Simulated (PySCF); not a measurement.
# AlBr (charge +1, doublet): what the fields show

```xyz
2

Al    0.0000    0.0000   -1.6313
Br    0.0000    0.0000    0.5577
```

Theory: PySCF, PBE0/def2-TZVPPD, non-relativistic Hamiltonian with scalar-relativistic core potentials where named, at a bond length of 2.189 Å.

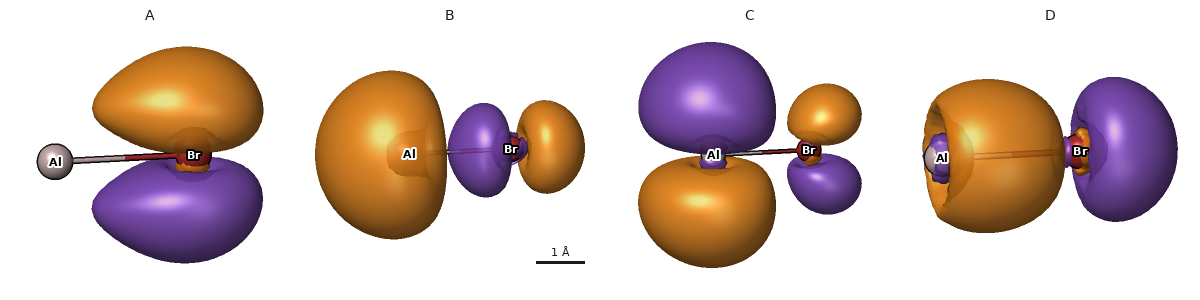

Figure 1. Four frontier β-spin orbitals, each drawn at the value that holds 80 % of its norm (orange and purple are the two phases), in no order; of a degenerate pair one member is drawn.

Q: Name the orbitals and rank them from lowest to highest energy.

A: Orbital D: σ, occupied in this spin, −17.22 eV; shared between the atoms (Al 35 %, Br 65 %).
Orbital A: π, occupied in this spin, −14.84 eV; mainly on Br (90 %).
Orbital B: σ, empty in this spin, −10.94 eV; mainly on Al (80 %).
Orbital C: π, empty in this spin, −7.21 eV; mainly on Al (90 %).

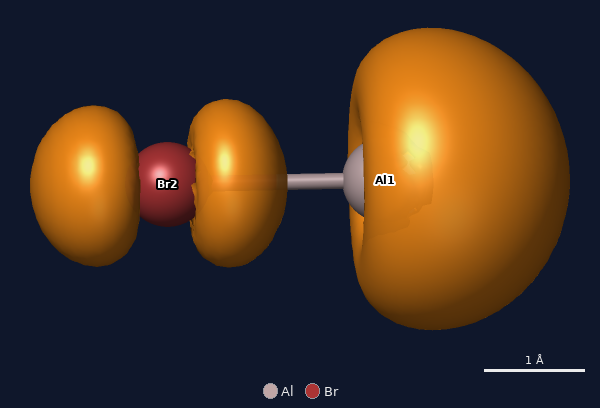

Figure 2. Isosurfaces of the spin density at +0.02 (orange) and −0.02 e/Å³ (purple), seen from one side.

Q: Where is the unpaired spin?

A: The unpaired spin (1 electron) lies mostly on Al1 (about 0.8) and Br2 (about 0.2), in electrons by Hirshfeld's partition.

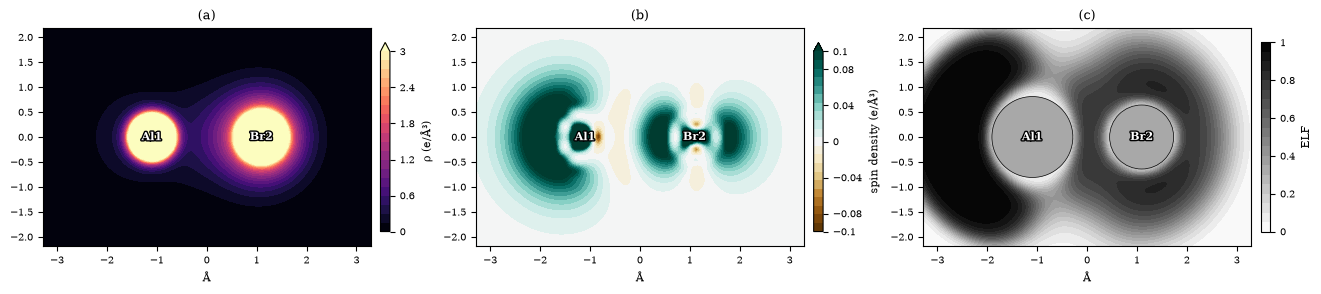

Figure 3. (a) electron density; (b) spin density; (c) electron localisation function on a plane that holds the molecular axis. Grey discs cover the atomic cores in the ELF map.

Q: What do the fields say about this system?

A: The section cuts through Al and Br sites.
Al–Br (2.19 Å): ρ is about 0.71 e/Å³ halfway; the ELF peaks at about 0.80 in the valence shell of Br, 1.1 Å from its nucleus, and is about 0.80 at the midpoint.
The ELF also peaks beside Br2, away from the bonds: non-bonding electrons, paired or unpaired.
